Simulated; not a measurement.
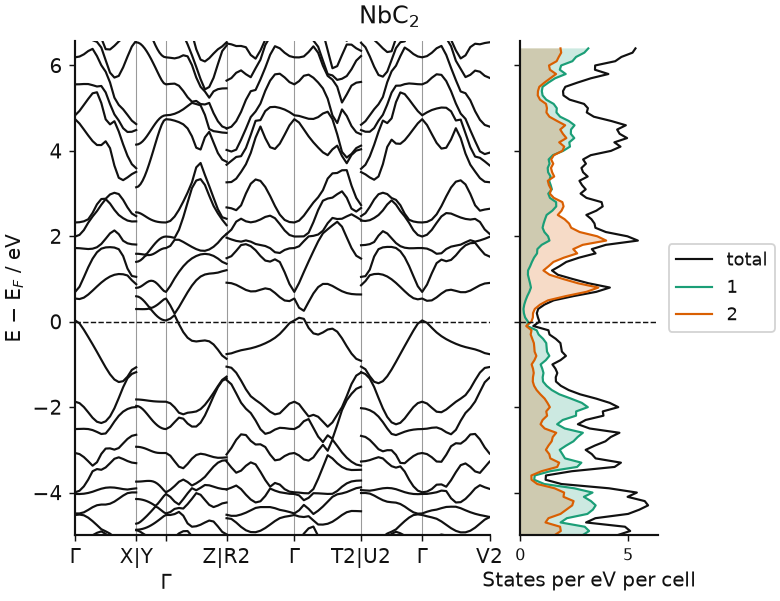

Band structure and density of states. Energies are counted from the Fermi level. The partial curves are projected on Löwdin-orthogonalised atomic shells.

System: NbC₂, space group P-1, 6 atoms in the cell; a = 3.58 Å, b = 3.61 Å, c = 6.38 Å, α = 91.22°, β = 89.58°, γ = 60.35°.

DFT PBE, scalar-relativistic, plane waves, PAW, no spin polarisation, 12×12×6 k mesh, 420 eV cutoff.

The numbered curves are projections. Which is which? The candidates: C, Nb.

1 is C; 2 is Nb.

Does this material conduct, going by its bands?

A metal: 1 band crosses the Fermi level along this path.

The structure is an invented one, so it need not be a known or stable phase. The starting guess was a poor one.

Run time: the PBE single point behind this (6 atoms in its input) needed 2.1 min of wall time on one thread of AMD EPYC 9R45 (Zen 5), with a peak memory of 1.5 GiB. The host was shared, so the time is rough. The program was a development build.
